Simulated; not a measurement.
## Electronic structure of C₄H₂F₂Zr (SMILES C#[C][Zr]([F])([F])[C]#C) in real space

The calculation's input:

```
crystal:
  periodic: [false, false, false]
  atoms:
    - {symbol: C, position_ang: [1.158323, -2.529046, 0.827572]}
    - {symbol: C, position_ang: [0.831202, -1.567878, 0.159647]}
    - {symbol: Zr, position_ang: [0.236338, 0.158888, -1.019154]}
    - {symbol: F, position_ang: [-0.820717, -0.409545, -2.475146]}
    - {symbol: F, position_ang: [1.776215, 1.051655, -1.645369]}
    - {symbol: C, position_ang: [-0.922034, 1.507051, 0.232167]}
    - {symbol: C, position_ang: [-1.568380, 2.253460, 0.940750]}
    - {symbol: H, position_ang: [1.445044, -3.372822, 1.415334]}
    - {symbol: H, position_ang: [-2.135992, 2.908256, 1.564199]}
basis:
  gaussian: {orbitals: def2-TZVPP}
hamiltonian: {xc: pbe0, dispersion: d4}
output: {orbitals: {seedname: orbitals}}
```

Run with:

```sh
dft run in.yaml --threads 4 --pin off --events-out ev --progress --plain --max-ram 11315MiB
```

Geometry: PBE0-D4/def2-TZVP; core potentials replace the inner electrons of Zr.

These are results of RKS PBE0-D4/def2-TZVPP, not measurements.

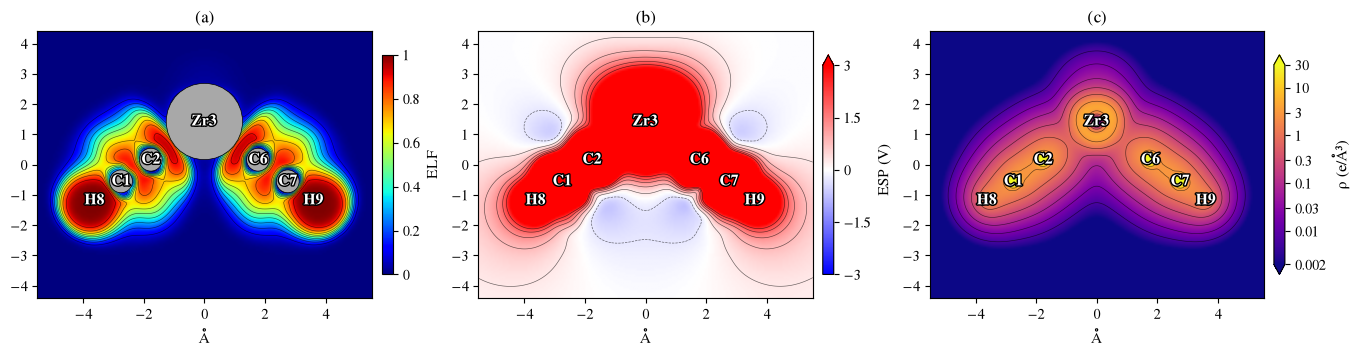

Figure 1. (a) electron localisation function; (b) electrostatic potential; (c) electron density on the plane of atoms C2, Zr3 and C6. Grey discs cover the atomic cores in the ELF map.

What does the map show?

Answer.
- The plane passes through C, Zr and H nuclei.
- C–C (1.22 Å): ρ is about 2.9 e/Å³ halfway; the ELF peaks at about 0.85 between the atoms (a short, multiple covalent bond).
- C–Zr (2.17 Å): ρ at the midpoint is about 0.7 e/Å³; the ELF peaks at about 0.95 in the valence shell of C, 0.7 Å from its nucleus, and is about 0.40 at the midpoint.
- C–H (1.07 Å): ρ is about 2.1 e/Å³ halfway; the ELF climbs to about 1 towards the hydrogen, as it does in any bond to H; an ordinary covalent bond to hydrogen.
- In this plane, outside the dense part of the molecule, the potential is most negative (−0.7 V) near C2 and C6.

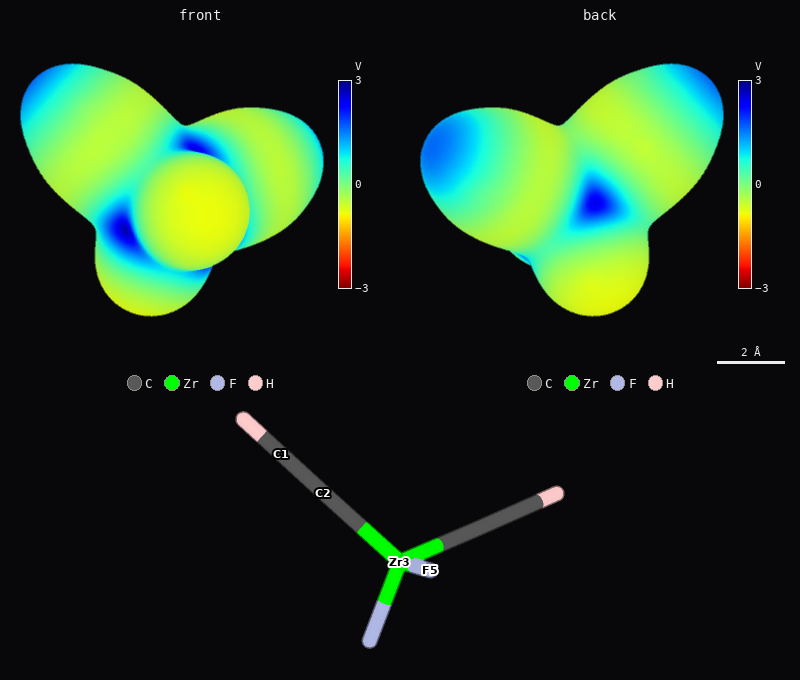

Figure 2. The molecular electrostatic potential painted on the density surface at 0.001 e/bohr³, seen from the front and from behind; red is negative and blue positive. The bare structure is drawn below in the same view.

Describe the electrostatic potential map.

Answer. The most negative region (about −0.8 V) lies over F4 and F5, the most positive (about +2.4 V) over Zr3.

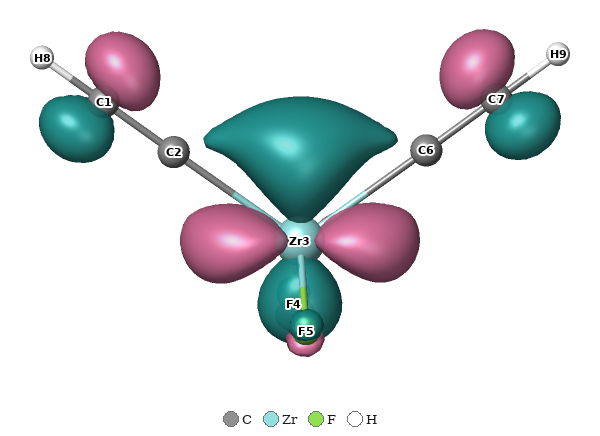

Figure 3. The LUMO at ±0.15 Å⁻³ᐟ² (teal and pink are the two phases), seen across its widest extent.

What is the character of this orbital?

Answer. It lies mainly on Zr3 (about 55 %), C1 (about 10 %), C7 (about 10 %), C2 (about 10 %) and C6 (about 10 %). Its energy is −2.57 eV.

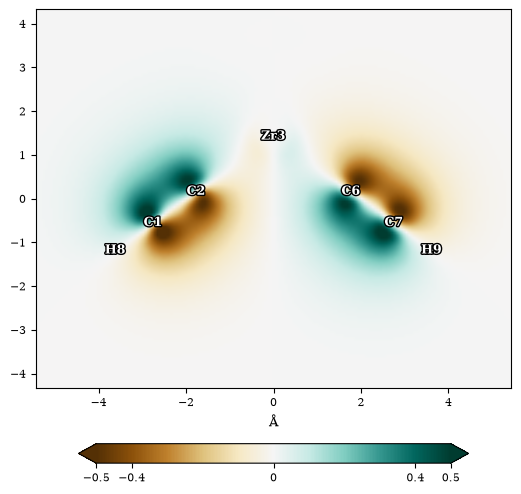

Figure 4. The HOMO on the plane of atoms C2, Zr3 and C6 (values in Å⁻³ᐟ²; the overall sign is arbitrary).

What is the character of this orbital?

Answer. Its weight (Hirshfeld) is mainly on C1 (about 25 %), C7 (about 25 %), C2 (about 20 %) and C6 (about 20 %). Its energy is −8.44 eV.

Cost: a run of the PBE0-D4/def2-TZVPP single point behind this (9 atoms in its input) took 3.9 s on 4 threads of Arm Neoverse V1. The host was shared with other jobs. The program was a development build.
